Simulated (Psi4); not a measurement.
**TiO2 (SMILES [O]=[Ti]=[O]) at UB97-1-D3(BJ)+ATM/aug-pcseg-1 (density fitting)**

Aim: the vertical electron affinity of TiO2 at UB97-1-D3(BJ)+ATM/aug-pcseg-1 (density fitting), from 2 runs. 

The calculation is run with Psi4 1.11.

4 further runs of the same task are left out: 2 that didn't finish, 2 set aside as unsound or not needed.

### 1 The molecule

TiO2: 3 atoms, total charge 0, spin state singlet. As SMILES, `[O]=[Ti]=[O]`. Geometry: a GFN2-xTB relaxation, a rough one for these elements and not checked as a minimum.

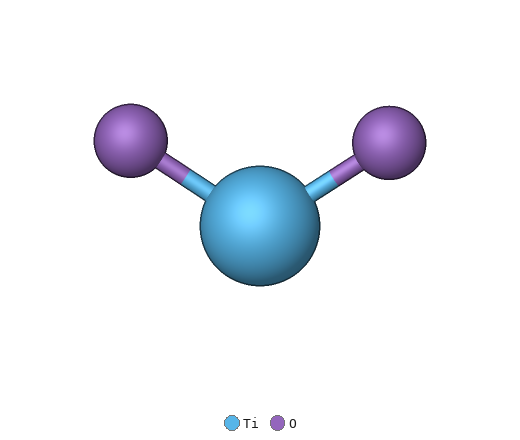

Viewed from a chosen angle; titanium blue, oxygen purple.

### 2 Energy and gradient at UB97-1-D3(BJ)+ATM/aug-pcseg-1 (density fitting)

Contents of job.json:

```json
{
  "schema_name": "qcschema_input",
  "schema_version": 1,
  "molecule": {
    "schema_name": "qcschema_molecule",
    "schema_version": 2,
    "symbols": ["Ti", "O", "O"],
    "geometry": [0.00859825, -0.01073364, -1.12372564, 2.57265425, -0.03783232, 0.58190337, -2.58123361, 0.04854706, 0.54182227],
    "molecular_charge": 0,
    "molecular_multiplicity": 1
  },
  "driver": "gradient",
  "model": {
    "method": "b97-1-d3bjatm",
    "basis": "aug-pcseg-1"
  },
  "keywords": {
    "reference": "uks"
  }
}
```

Started as:

```console
$ psi4 --qcschema job.json -n 1 --memory 1600MB
```

stdout:

```text
[...]
  Running in cs symmetry.
[...]
  Nuclear repulsion =  126.712608073075842
[...]
  Multiplicity = 1
[...]
  Nalpha       = 19
  Nbeta        = 19
[...]
    Number of basis functions: 93
[...]
   @DF-UKS iter   1:  -998.89296781746043   -1.29701e-01   2.05891e-02 ADIIS/DIIS
[...]
   @DF-UKS iter  13:  -999.71764213886763   -6.93490e-12   8.38118e-09 DIIS
[...]
   @S^2 Observed:               -3.552713679E-14
[...]
    Orbital Energies [Eh]
    ---------------------
    Alpha Occupied:
       1Ap  -178.833373     2Ap   -19.878531     3Ap   -19.100204
       4Ap   -19.100189     1App  -16.591748     5Ap   -16.591700
       6Ap   -16.586832     7Ap    -2.372628     8Ap    -1.508906
       9Ap    -1.502841     2App   -1.493020    10Ap    -0.865379
      11Ap    -0.848074    12Ap    -0.345911    13Ap    -0.334320
       3App   -0.323725     4App   -0.304410    14Ap    -0.294759
      15Ap    -0.259619
    Alpha Virtual:
      16Ap    -0.107931     5App   -0.076593    17Ap    -0.073411
       6App   -0.003595    18Ap     0.002088    19Ap     0.010261
[...]
  @DF-UKS Final Energy:  -999.71764213886763
   => Energetics <=
    Nuclear Repulsion Energy =            126.7126080730758417
    One-Electron Energy =               -1625.0715765117208775
    Two-Electron Energy =                 545.7614937721879187
    DFT Exchange-Correlation Energy =     -47.1169305282016353
    Empirical Dispersion Energy =          -0.0032369442090035
    VV10 Nonlocal Energy =                  0.0000000000000000
    Total Energy =                       -999.7176421388676317
[...]
 Multipole Moments:
 ------------------------------------------------------------------------------------
     Multipole            Electronic (a.u.)      Nuclear  (a.u.)        Total (a.u.)
 ------------------------------------------------------------------------------------
 L = 1.  Multiply by 2.5417464519 to convert [e a0] to [Debye]
 Dipole X            :         -0.0309891            0.0104335           -0.0205556
 Dipole Y            :         -3.9603474            1.3367346           -2.6236128
 Dipole Z            :          0.0000000            0.0000000            0.0000000
 Magnitude           :                                                    2.6236933
[...]
  -Total Gradient:
     Atom            X                  Y                   Z
    ------   -----------------  -----------------  -----------------
       1        0.000104525231     0.017064176627     0.000000000000
       2        0.007406457499    -0.008278364126     0.000000000000
       3       -0.007505458101    -0.008143704044     0.000000000000
[...]
```

The result, in JSON:

```text
{
 "driver": "gradient",
 "model": {
  "method": "b97-1-d3bjatm",
  "basis": "aug-pcseg-1"
 },
 "success": true,
 "return_result": [0.00010452523138098258, 0.017064176627417358, 0.0, 0.0074064574985580455, -0.008278364125755987, 0.0, -0.007505458101447072, -0.008143704043639337, 0.0],
 "properties": {
  "calcinfo_nbasis": 93,
  "calcinfo_nmo": 93,
  "calcinfo_nalpha": 19,
  "calcinfo_nbeta": 19,
  "calcinfo_natom": 3,
  "nuclear_repulsion_energy": 126.71260807307584,
  "return_energy": -999.7176421388676,
  "return_gradient": [0.00010452523138098258, 0.017064176627417358, 0.0, 0.0074064574985580455, -0.008278364125755987, 0.0, -0.007505458101447072, -0.008143704043639337, 0.0],
  "scf_one_electron_energy": -1625.0715765117209,
  "scf_two_electron_energy": 545.7614937721879,
  "scf_xc_energy": -47.116930528201635,
  "scf_dispersion_correction_energy": -0.003236944209003487,
  "scf_dipole_moment": [-0.020555632786019316, -2.6236127871243045, 0.0],
  "scf_total_energy": -999.7176421388676,
  "scf_total_gradient": [0.00010452523138098258, 0.017064176627417358, 0.0, 0.0074064574985580455, -0.008278364125755987, 0.0, -0.007505458101447072, -0.008143704043639337, 0.0],
  "scf_iterations": 13
 }
}
```

It took 11 s on 1 thread of AMD EPYC 7B13 (Zen 3), shared host; peak memory 0.41 GiB.

### 3 The doublet anion, same level

Contents of calc.inp:

```
memory 1.6 GB

molecule mol {
  -1 2
  Ti     0.004550    -0.005680    -0.594650
  O      1.361390    -0.020020     0.307930
  O     -1.365930     0.025690     0.286720
}

set {
  reference uks
}

e_tot, wfn = gradient("b97-1-d3bjatm/aug-pcseg-1", return_wfn=True)
```

Started as:

```console
$ psi4 -i calc.inp -o calc.out -n 1
```

calc.out:

```text
[...]
  Running in cs symmetry.
[...]
  Nuclear repulsion =  126.712608119806518
[...]
  Multiplicity = 2
[...]
  Nalpha       = 20
  Nbeta        = 19
[...]
    Number of basis functions: 93
[...]
   @DF-UKS iter   1:  -998.95393114140643   -1.90665e-01   1.92535e-02 DIIS/ADIIS
[...]
   @DF-UKS iter  18:  -999.76559999003177   -8.41283e-12   9.41126e-09 DIIS
[...]
   @S^2 Observed:                7.505821961E-01
[...]
    Orbital Energies [Eh]
    ---------------------
    Alpha Occupied:
       1Ap  -178.640662     2Ap   -19.692209     3Ap   -18.909745
       4Ap   -18.909731     1App  -16.405602     5Ap   -16.405156
       6Ap   -16.398333     7Ap    -2.179773     8Ap    -1.316228
       9Ap    -1.306236     2App   -1.297735    10Ap    -0.678932
      11Ap    -0.661554    12Ap    -0.160124    13Ap    -0.146991
       3App   -0.135903     4App   -0.119694    14Ap    -0.111006
      15Ap    -0.075859    16Ap     0.011603
    Alpha Virtual:
      17Ap     0.093131     5App    0.093903    18Ap     0.107437
      19Ap     0.131880     6App    0.140987    20Ap     0.147816
[...]
  @DF-UKS Final Energy:  -999.76559999003177
   => Energetics <=
    Nuclear Repulsion Energy =            126.7126081198065179
    One-Electron Energy =               -1632.3129318511971633
    Two-Electron Energy =                 553.0520289605663038
    DFT Exchange-Correlation Energy =     -47.2140682749980201
    Empirical Dispersion Energy =          -0.0032369442092792
    VV10 Nonlocal Energy =                  0.0000000000000000
    Total Energy =                       -999.7655999900317738
[...]
 Multipole Moments:
 ------------------------------------------------------------------------------------
     Multipole            Electronic (a.u.)      Nuclear  (a.u.)        Total (a.u.)
 ------------------------------------------------------------------------------------
 L = 1.  Multiply by 2.5417464519 to convert [e a0] to [Debye]
 Dipole X            :         -0.0106401            0.0104335           -0.0002066
 Dipole Y            :         -1.3490758            1.3367346           -0.0123412
 Dipole Z            :          0.0000000            0.0000000            0.0000000
 Magnitude           :                                                    0.0123429
[...]
  -Total Gradient:
     Atom            X                  Y                   Z
    ------   -----------------  -----------------  -----------------
       1        0.000332431310     0.046400233365     0.000000000000
       2        0.030009184683    -0.023167956377     0.000000000000
       3       -0.030336741153    -0.022679264916     0.000000000000
[...]
```

Run time: 13 s. Hardware: 1 thread of AMD EPYC 7B13 (Zen 3), shared host; peak memory 0.41 GiB.

### 4 Summary of results

Level: UB97-1-D3(BJ)+ATM/aug-pcseg-1 (density fitting).

```
                                         quantity          value
                       singlet TiO2: total energy  -999.71764 Eh
                      singlet TiO2: dipole moment         6.67 D
                        singlet TiO2: HOMO energy       -7.06 eV
                        singlet TiO2: LUMO energy       -2.94 eV
                      singlet TiO2: HOMO–LUMO gap        4.13 eV
                  singlet TiO2: dispersion energy   -8.50 kJ/mol
           singlet TiO2: largest force on an atom     0.877 eV/Å
                      doublet anion: total energy  -999.76560 Eh
doublet anion: HOMO energy (highest over α and β)        0.32 eV
 doublet anion: LUMO energy (lowest over α and β)        2.45 eV
                 doublet anion: dispersion energy   -8.50 kJ/mol
                              doublet anion: ⟨S²⟩          0.751
          doublet anion: largest force on an atom     2.386 eV/Å
vertical electron affinity (to the doublet anion)       1.305 eV
```

At fixed nuclei the extra electron is bound by 1.30 eV (126 kJ/mol). The largest force (singlet TiO2) is 0.88 eV/Å: the shape isn't a stationary point for this species at this level. The HOMO (doublet anion) lies at positive energy, 0.32 eV; only total energies tell whether the electron is bound.
